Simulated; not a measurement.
CH7BFNOSi: molecular dynamics (part 1 of 4)

CH7BFNOSi, computed with UKS PBE-D4/STO-3G.

It belongs to a series of runs on one base structure; here: dynamics from the start. Figures and captions count atoms from 1; the log counts them from 0 in places.

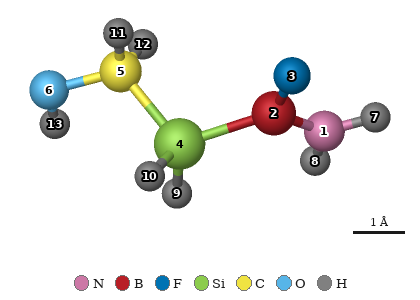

**Figure 1.** The input geometry (ball-and-stick view, seen at a tilt; atoms are numbered from 1 in the order of the input).

Input
```yaml
crystal:
  periodic: [false, false, false]
  atoms:
    - { symbol: "N", position_ang: [0.502077, -2.426297, -0.567619] }
    - { symbol: B, position_ang: [1.121098, -1.167569, -0.345922] }
    - { symbol: F, position_ang: [2.315682, -0.943916, -0.909344] }
    - { symbol: Si, position_ang: [0.165602, 0.179661, 0.756427] }
    - { symbol: C, position_ang: [-0.519751, 1.641028, -0.287707] }
    - { symbol: O, position_ang: [-1.238269, 2.695333, 0.467456] }
    - { symbol: H, position_ang: [0.922241, -3.200553, -1.135532] }
    - { symbol: H, position_ang: [-0.422015, -2.697337, -0.162905] }
    - { symbol: H, position_ang: [-0.984814, -0.416304, 1.429972] }
    - { symbol: H, position_ang: [1.008576, 0.747253, 1.802168] }
    - { symbol: H, position_ang: [0.327657, 2.171922, -0.777239] }
    - { symbol: H, position_ang: [-1.152598, 1.237438, -1.120697] }
    - { symbol: H, position_ang: [-2.025287, 2.14474, 0.86574] }
magnetization:
  spin_polarized: true
basis:
  gaussian: { orbitals: STO-3G }
hamiltonian:
  xc: pbe
  dispersion: d4
md:
  timestep: 1.0
  n_steps: 151
  ensemble: nve
  temperature: 1500.0
  initial_velocities: maxwell_boltzmann
  seed: 941341
```

Run as:
```bash
dft run input.yaml --threads 1 --pin off --max-ram 2048MiB --backend cpu --events-out ev --progress --plain --runs-dir out
```

Output
```
Engine: dft, aarch64-unknown-linux-gnu
Functional definition: PBE
  parameter kappa = 0.804
  parameter beta = 0.06672455060314922
  exchange = pbe_x(kappa = kappa, mu = beta*pi^2/3)
  correlation = pbe_c(beta = beta)
601 factors; integrals over basis functions are off by at most 1.5e-5 eV
mean field evaluation 1: about -15745.7566 eV, gradient 1.6e1 eV
mean field evaluation 2: about -15742.5990 eV, gradient 2.9e1 eV
mean field evaluation 4: about -15747.3294 eV, gradient 1.8e0 eV
mean field evaluation 8: about -15747.2260 eV, gradient 5.7e-2 eV
mean field -15747.22605054 eV, -578.6998835043 hartree, gradient 9.1e-6 eV, S^2 0.000000; 0 other end points of the search recorded, 0 dependent functions left out
the calculation of the forces begins
reference -15747.22607688 eV, -578.6998844721 hartree; 28, 28 occupied and 13, 13 virtual orbitals, 601 factors
md step     0: t =     0.00 fs  T =  1500.0 K  F+E_penalty+E_count = -15747.47316159 eV  E_kin = 2.132790 eV  conserved = -15745.34037161 eV  (25 SCF iters)
these checks for a lower state are left out or cut short: starts, cluster_reference, orbital_swaps, neighbouring_geometries, increment
601 factors; integrals over basis functions are off by at most 1.3e-5 eV
mean field evaluation 16: about -15747.1558 eV, gradient 1.9e0 eV
mean field -15747.06135617 eV, -578.6938310977 hartree, gradient 2.1e-5 eV, S^2 0.000000; 0 other end points of the search recorded, 0 dependent functions left out
the calculation of the forces begins
reference -15747.06138279 eV, -578.6938320758 hartree; 28, 28 occupied and 13, 13 virtual orbitals, 601 factors
md step     1: t =     1.00 fs  T =  1393.3 K  F+E_penalty+E_count = -15747.30810924 eV  E_kin = 1.981092 eV  conserved = -15745.32701689 eV  (28 SCF iters, 5 dispersion substeps)
[... from here on the SCF iterations and repeated set-up lines of each step are left out, up to the last step ...]
md step     2: t =     2.00 fs  T =  1175.9 K  F+E_penalty+E_count = -15746.98328474 eV  E_kin = 1.671896 eV  conserved = -15745.31138859 eV  (27 SCF iters, 5 dispersion substeps)
md step     3: t =     3.00 fs  T =   996.4 K  F+E_penalty+E_count = -15746.72668816 eV  E_kin = 1.416735 eV  conserved = -15745.30995307 eV  (28 SCF iters, 5 dispersion substeps)
md step     4: t =     4.00 fs  T =   891.3 K  F+E_penalty+E_count = -15746.57947344 eV  E_kin = 1.267270 eV  conserved = -15745.31220310 eV  (28 SCF iters, 5 dispersion substeps)
md step     5: t =     5.00 fs  T =   842.8 K  F+E_penalty+E_count = -15746.51099041 eV  E_kin = 1.198274 eV  conserved = -15745.31271613 eV  (28 SCF iters, 5 dispersion substeps)
md step     6: t =     6.00 fs  T =   841.8 K  F+E_penalty+E_count = -15746.51054142 eV  E_kin = 1.196861 eV  conserved = -15745.31368063 eV  (28 SCF iters, 5 dispersion substeps)
md step     7: t =     7.00 fs  T =   873.5 K  F+E_penalty+E_count = -15746.56097417 eV  E_kin = 1.241953 eV  conserved = -15745.31902070 eV  (28 SCF iters, 5 dispersion substeps)
md step     8: t =     8.00 fs  T =   887.7 K  F+E_penalty+E_count = -15746.58771587 eV  E_kin = 1.262191 eV  conserved = -15745.32552534 eV  (28 SCF iters, 5 dispersion substeps)
md step     9: t =     9.00 fs  T =   839.6 K  F+E_penalty+E_count = -15746.51479437 eV  E_kin = 1.193821 eV  conserved = -15745.32097359 eV  (27 SCF iters, 5 dispersion substeps)
md step    10: t =    10.00 fs  T =   785.4 K  F+E_penalty+E_count = -15746.42482368 eV  E_kin = 1.116725 eV  conserved = -15745.30809871 eV  (28 SCF iters, 5 dispersion substeps)
md step    11: t =    11.00 fs  T =   832.6 K  F+E_penalty+E_count = -15746.49578850 eV  E_kin = 1.183898 eV  conserved = -15745.31189020 eV  (28 SCF iters, 5 dispersion substeps)
md step    12: t =    12.00 fs  T =   945.4 K  F+E_penalty+E_count = -15746.67211208 eV  E_kin = 1.344182 eV  conserved = -15745.32793028 eV  (29 SCF iters, 5 dispersion substeps)
md step    13: t =    13.00 fs  T =   980.8 K  F+E_penalty+E_count = -15746.72435905 eV  E_kin = 1.394582 eV  conserved = -15745.32977695 eV  (29 SCF iters, 5 dispersion substeps)
md step    14: t =    14.00 fs  T =   903.7 K  F+E_penalty+E_count = -15746.60465122 eV  E_kin = 1.284867 eV  conserved = -15745.31978394 eV  (28 SCF iters, 5 dispersion substeps)
md step    15: t =    15.00 fs  T =   801.4 K  F+E_penalty+E_count = -15746.44998972 eV  E_kin = 1.139447 eV  conserved = -15745.31054297 eV  (28 SCF iters, 5 dispersion substeps)
md step    16: t =    16.00 fs  T =   760.7 K  F+E_penalty+E_count = -15746.39320007 eV  E_kin = 1.081666 eV  conserved = -15745.31153359 eV  (29 SCF iters, 5 dispersion substeps)
md step    17: t =    17.00 fs  T =   771.9 K  F+E_penalty+E_count = -15746.41823188 eV  E_kin = 1.097569 eV  conserved = -15745.32066329 eV  (26 SCF iters, 5 dispersion substeps)
md step    18: t =    18.00 fs  T =   762.1 K  F+E_penalty+E_count = -15746.40428384 eV  E_kin = 1.083561 eV  conserved = -15745.32072274 eV  (29 SCF iters, 5 dispersion substeps)
md step    19: t =    19.00 fs  T =   741.6 K  F+E_penalty+E_count = -15746.36456502 eV  E_kin = 1.054508 eV  conserved = -15745.31005684 eV  (29 SCF iters, 5 dispersion substeps)
md step    20: t =    20.00 fs  T =   785.9 K  F+E_penalty+E_count = -15746.43549276 eV  E_kin = 1.117464 eV  conserved = -15745.31802906 eV  (29 SCF iters, 5 dispersion substeps)
md step    21: t =    21.00 fs  T =   826.8 K  F+E_penalty+E_count = -15746.50905161 eV  E_kin = 1.175656 eV  conserved = -15745.33339571 eV  (29 SCF iters, 5 dispersion substeps)
md step    22: t =    22.00 fs  T =   740.1 K  F+E_penalty+E_count = -15746.37897459 eV  E_kin = 1.052311 eV  conserved = -15745.32666325 eV  (29 SCF iters, 5 dispersion substeps)
md step    23: t =    23.00 fs  T =   584.0 K  F+E_penalty+E_count = -15746.13865712 eV  E_kin = 0.830387 eV  conserved = -15745.30826971 eV  (29 SCF iters, 5 dispersion substeps)
md step    24: t =    24.00 fs  T =   524.7 K  F+E_penalty+E_count = -15746.05035196 eV  E_kin = 0.745984 eV  conserved = -15745.30436752 eV  (29 SCF iters, 5 dispersion substeps)
md step    25: t =    25.00 fs  T =   603.8 K  F+E_penalty+E_count = -15746.17549150 eV  E_kin = 0.858499 eV  conserved = -15745.31699225 eV  (29 SCF iters, 5 dispersion substeps)
md step    26: t =    26.00 fs  T =   704.9 K  F+E_penalty+E_count = -15746.33039076 eV  E_kin = 1.002266 eV  conserved = -15745.32812465 eV  (29 SCF iters, 5 dispersion substeps)
md step    27: t =    27.00 fs  T =   712.3 K  F+E_penalty+E_count = -15746.33937489 eV  E_kin = 1.012840 eV  conserved = -15745.32653444 eV  (29 SCF iters, 5 dispersion substeps)
md step    28: t =    28.00 fs  T =   632.4 K  F+E_penalty+E_count = -15746.21564286 eV  E_kin = 0.899220 eV  conserved = -15745.31642295 eV  (29 SCF iters, 5 dispersion substeps)
md step    29: t =    29.00 fs  T =   550.8 K  F+E_penalty+E_count = -15746.09620925 eV  E_kin = 0.783103 eV  conserved = -15745.31310596 eV  (29 SCF iters, 5 dispersion substeps)
md step    30: t =    30.00 fs  T =   512.4 K  F+E_penalty+E_count = -15746.04124804 eV  E_kin = 0.728520 eV  conserved = -15745.31272847 eV  (29 SCF iters, 5 dispersion substeps)
md step    31: t =    31.00 fs  T =   523.0 K  F+E_penalty+E_count = -15746.05675349 eV  E_kin = 0.743624 eV  conserved = -15745.31312934 eV  (29 SCF iters, 5 dispersion substeps)
md step    32: t =    32.00 fs  T =   574.5 K  F+E_penalty+E_count = -15746.13276168 eV  E_kin = 0.816884 eV  conserved = -15745.31587761 eV  (29 SCF iters, 5 dispersion substeps)
md step    33: t =    33.00 fs  T =   637.0 K  F+E_penalty+E_count = -15746.22607741 eV  E_kin = 0.905749 eV  conserved = -15745.32032830 eV  (27 SCF iters, 5 dispersion substeps)
md step    34: t =    34.00 fs  T =   663.6 K  F+E_penalty+E_count = -15746.26851541 eV  E_kin = 0.943615 eV  conserved = -15745.32490040 eV  (28 SCF iters, 5 dispersion substeps)
md step    35: t =    35.00 fs  T =   619.8 K  F+E_penalty+E_count = -15746.20304412 eV  E_kin = 0.881302 eV  conserved = -15745.32174180 eV  (29 SCF iters, 5 dispersion substeps)
md step    36: t =    36.00 fs  T =   551.2 K  F+E_penalty+E_count = -15746.09193403 eV  E_kin = 0.783762 eV  conserved = -15745.30817160 eV  (27 SCF iters, 5 dispersion substeps)
md step    37: t =    37.00 fs  T =   578.5 K  F+E_penalty+E_count = -15746.12708206 eV  E_kin = 0.822548 eV  conserved = -15745.30453392 eV  (28 SCF iters, 5 dispersion substeps)
md step    38: t =    38.00 fs  T =   719.9 K  F+E_penalty+E_count = -15746.34587421 eV  E_kin = 1.023544 eV  conserved = -15745.32232977 eV  (29 SCF iters, 5 dispersion substeps)
md step    39: t =    39.00 fs  T =   822.4 K  F+E_penalty+E_count = -15746.50171526 eV  E_kin = 1.169376 eV  conserved = -15745.33233961 eV  (28 SCF iters, 5 dispersion substeps)
md step    40: t =    40.00 fs  T =   783.4 K  F+E_penalty+E_count = -15746.43817279 eV  E_kin = 1.113829 eV  conserved = -15745.32434377 eV  (28 SCF iters, 5 dispersion substeps)
md step    41: t =    41.00 fs  T =   661.7 K  F+E_penalty+E_count = -15746.25463994 eV  E_kin = 0.940797 eV  conserved = -15745.31384251 eV  (27 SCF iters, 5 dispersion substeps)
md step    42: t =    42.00 fs  T =   557.7 K  F+E_penalty+E_count = -15746.10423278 eV  E_kin = 0.793029 eV  conserved = -15745.31120367 eV  (28 SCF iters, 5 dispersion substeps)
md step    43: t =    43.00 fs  T =   505.7 K  F+E_penalty+E_count = -15746.03305950 eV  E_kin = 0.718968 eV  conserved = -15745.31409179 eV  (28 SCF iters, 5 dispersion substeps)
md step    44: t =    44.00 fs  T =   484.1 K  F+E_penalty+E_count = -15746.00405443 eV  E_kin = 0.688354 eV  conserved = -15745.31569994 eV  (28 SCF iters, 5 dispersion substeps)
md step    45: t =    45.00 fs  T =   484.8 K  F+E_penalty+E_count = -15746.00121146 eV  E_kin = 0.689292 eV  conserved = -15745.31191911 eV  (28 SCF iters, 5 dispersion substeps)
md step    46: t =    46.00 fs  T =   537.4 K  F+E_penalty+E_count = -15746.07732092 eV  E_kin = 0.764057 eV  conserved = -15745.31326407 eV  (28 SCF iters, 5 dispersion substeps)
md step    47: t =    47.00 fs  T =   618.0 K  F+E_penalty+E_count = -15746.20416033 eV  E_kin = 0.878724 eV  conserved = -15745.32543643 eV  (27 SCF iters, 5 dispersion substeps)
md step    48: t =    48.00 fs  T =   629.7 K  F+E_penalty+E_count = -15746.22138212 eV  E_kin = 0.895351 eV  conserved = -15745.32603098 eV  (28 SCF iters, 5 dispersion substeps)
md step    49: t =    49.00 fs  T =   574.5 K  F+E_penalty+E_count = -15746.12811012 eV  E_kin = 0.816793 eV  conserved = -15745.31131724 eV  (28 SCF iters, 5 dispersion substeps)
md step    50: t =    50.00 fs  T =   583.7 K  F+E_penalty+E_count = -15746.13411800 eV  E_kin = 0.829958 eV  conserved = -15745.30416029 eV  (29 SCF iters, 5 dispersion substeps)
md step    51: t =    51.00 fs  T =   717.5 K  F+E_penalty+E_count = -15746.33746575 eV  E_kin = 1.020157 eV  conserved = -15745.31730893 eV  (28 SCF iters, 5 dispersion substeps)
md step    52: t =    52.00 fs  T =   859.9 K  F+E_penalty+E_count = -15746.55339500 eV  E_kin = 1.222728 eV  conserved = -15745.33066716 eV  (29 SCF iters, 5 dispersion substeps)
md step    53: t =    53.00 fs  T =   882.8 K  F+E_penalty+E_count = -15746.58333036 eV  E_kin = 1.255182 eV  conserved = -15745.32814876 eV  (28 SCF iters, 5 dispersion substeps)
md step    54: t =    54.00 fs  T =   801.8 K  F+E_penalty+E_count = -15746.45603135 eV  E_kin = 1.140059 eV  conserved = -15745.31597275 eV  (29 SCF iters, 5 dispersion substeps)
md step    55: t =    55.00 fs  T =   725.6 K  F+E_penalty+E_count = -15746.34318304 eV  E_kin = 1.031736 eV  conserved = -15745.31144696 eV  (29 SCF iters, 5 dispersion substeps)
md step    56: t =    56.00 fs  T =   702.4 K  F+E_penalty+E_count = -15746.31410648 eV  E_kin = 0.998663 eV  conserved = -15745.31544339 eV  (28 SCF iters, 5 dispersion substeps)
md step    57: t =    57.00 fs  T =   707.7 K  F+E_penalty+E_count = -15746.32022852 eV  E_kin = 1.006196 eV  conserved = -15745.31403292 eV  (29 SCF iters, 5 dispersion substeps)
md step    58: t =    58.00 fs  T =   746.3 K  F+E_penalty+E_count = -15746.37261635 eV  E_kin = 1.061087 eV  conserved = -15745.31152980 eV  (29 SCF iters, 5 dispersion substeps)
md step    59: t =    59.00 fs  T =   831.2 K  F+E_penalty+E_count = -15746.49868024 eV  E_kin = 1.181912 eV  conserved = -15745.31676865 eV  (29 SCF iters, 5 dispersion substeps)
md step    60: t =    60.00 fs  T =   910.2 K  F+E_penalty+E_count = -15746.62077255 eV  E_kin = 1.294144 eV  conserved = -15745.32662878 eV  (29 SCF iters, 5 dispersion substeps)
md step    61: t =    61.00 fs  T =   896.3 K  F+E_penalty+E_count = -15746.60282626 eV  E_kin = 1.274391 eV  conserved = -15745.32843554 eV  (29 SCF iters, 5 dispersion substeps)
md step    62: t =    62.00 fs  T =   787.7 K  F+E_penalty+E_count = -15746.43483798 eV  E_kin = 1.120014 eV  conserved = -15745.31482395 eV  (28 SCF iters, 5 dispersion substeps)
md step    63: t =    63.00 fs  T =   718.1 K  F+E_penalty+E_count = -15746.32283545 eV  E_kin = 1.021042 eV  conserved = -15745.30179373 eV  (28 SCF iters, 5 dispersion substeps)
md step    64: t =    64.00 fs  T =   793.8 K  F+E_penalty+E_count = -15746.44249247 eV  E_kin = 1.128710 eV  conserved = -15745.31378212 eV  (27 SCF iters, 5 dispersion substeps)
md step    65: t =    65.00 fs  T =   910.8 K  F+E_penalty+E_count = -15746.62596386 eV  E_kin = 1.294971 eV  conserved = -15745.33099277 eV  (28 SCF iters, 5 dispersion substeps)
md step    66: t =    66.00 fs  T =   913.2 K  F+E_penalty+E_count = -15746.62501176 eV  E_kin = 1.298419 eV  conserved = -15745.32659322 eV  (28 SCF iters, 5 dispersion substeps)
md step    67: t =    67.00 fs  T =   824.9 K  F+E_penalty+E_count = -15746.48501234 eV  E_kin = 1.172875 eV  conserved = -15745.31213745 eV  (28 SCF iters, 5 dispersion substeps)
md step    68: t =    68.00 fs  T =   775.9 K  F+E_penalty+E_count = -15746.41023919 eV  E_kin = 1.103234 eV  conserved = -15745.30700567 eV  (28 SCF iters, 5 dispersion substeps)
md step    69: t =    69.00 fs  T =   820.6 K  F+E_penalty+E_count = -15746.48006531 eV  E_kin = 1.166711 eV  conserved = -15745.31335414 eV  (28 SCF iters, 5 dispersion substeps)
md step    70: t =    70.00 fs  T =   902.8 K  F+E_penalty+E_count = -15746.60409513 eV  E_kin = 1.283704 eV  conserved = -15745.32039067 eV  (28 SCF iters, 5 dispersion substeps)
md step    71: t =    71.00 fs  T =   959.2 K  F+E_penalty+E_count = -15746.68181027 eV  E_kin = 1.363807 eV  conserved = -15745.31800294 eV  (28 SCF iters, 5 dispersion substeps)
md step    72: t =    72.00 fs  T =  1009.5 K  F+E_penalty+E_count = -15746.74751594 eV  E_kin = 1.435387 eV  conserved = -15745.31212938 eV  (27 SCF iters, 5 dispersion substeps)
md step    73: t =    73.00 fs  T =  1089.0 K  F+E_penalty+E_count = -15746.87003764 eV  E_kin = 1.548376 eV  conserved = -15745.32166144 eV  (27 SCF iters, 5 dispersion substeps)
md step    74: t =    74.00 fs  T =  1115.5 K  F+E_penalty+E_count = -15746.91818225 eV  E_kin = 1.586108 eV  conserved = -15745.33207398 eV  (27 SCF iters, 5 dispersion substeps)
md step    75: t =    75.00 fs  T =  1012.5 K  F+E_penalty+E_count = -15746.75959326 eV  E_kin = 1.439568 eV  conserved = -15745.32002487 eV  (27 SCF iters, 5 dispersion substeps)
md step    76: t =    76.00 fs  T =   885.9 K  F+E_penalty+E_count = -15746.56344896 eV  E_kin = 1.259614 eV  conserved = -15745.30383528 eV  (27 SCF iters, 5 dispersion substeps)
md step    77: t =    77.00 fs  T =   877.8 K  F+E_penalty+E_count = -15746.55660026 eV  E_kin = 1.248173 eV  conserved = -15745.30842767 eV  (28 SCF iters, 5 dispersion substeps)
md step    78: t =    78.00 fs  T =   957.4 K  F+E_penalty+E_count = -15746.68386772 eV  E_kin = 1.361302 eV  conserved = -15745.32256524 eV  (27 SCF iters, 5 dispersion substeps)
md step    79: t =    79.00 fs  T =   992.7 K  F+E_penalty+E_count = -15746.73932405 eV  E_kin = 1.411530 eV  conserved = -15745.32779400 eV  (28 SCF iters, 5 dispersion substeps)
md step    80: t =    80.00 fs  T =   927.4 K  F+E_penalty+E_count = -15746.63890307 eV  E_kin = 1.318697 eV  conserved = -15745.32020570 eV  (28 SCF iters, 5 dispersion substeps)
md step    81: t =    81.00 fs  T =   830.5 K  F+E_penalty+E_count = -15746.49081621 eV  E_kin = 1.180846 eV  conserved = -15745.30997052 eV  (28 SCF iters, 5 dispersion substeps)
md step    82: t =    82.00 fs  T =   792.4 K  F+E_penalty+E_count = -15746.43809843 eV  E_kin = 1.126626 eV  conserved = -15745.31147200 eV  (28 SCF iters, 5 dispersion substeps)
md step    83: t =    83.00 fs  T =   807.2 K  F+E_penalty+E_count = -15746.46495973 eV  E_kin = 1.147772 eV  conserved = -15745.31718796 eV  (28 SCF iters, 5 dispersion substeps)
md step    84: t =    84.00 fs  T =   823.5 K  F+E_penalty+E_count = -15746.48848084 eV  E_kin = 1.170913 eV  conserved = -15745.31756809 eV  (28 SCF iters, 5 dispersion substeps)
md step    85: t =    85.00 fs  T =   829.9 K  F+E_penalty+E_count = -15746.49664229 eV  E_kin = 1.179974 eV  conserved = -15745.31666811 eV  (29 SCF iters, 5 dispersion substeps)
md step    86: t =    86.00 fs  T =   827.9 K  F+E_penalty+E_count = -15746.49804689 eV  E_kin = 1.177202 eV  conserved = -15745.32084467 eV  (29 SCF iters, 5 dispersion substeps)
md step    87: t =    87.00 fs  T =   784.0 K  F+E_penalty+E_count = -15746.43926462 eV  E_kin = 1.114801 eV  conserved = -15745.32446366 eV  (29 SCF iters, 5 dispersion substeps)
```

The PBE-D4/STO-3G dynamics run behind this (13 atoms in its input) took 10 min of wall time on one thread of Arm Neoverse V1, with a peak memory of 0.12 GiB. The host was shared, so the time is rough. The program was a development build.
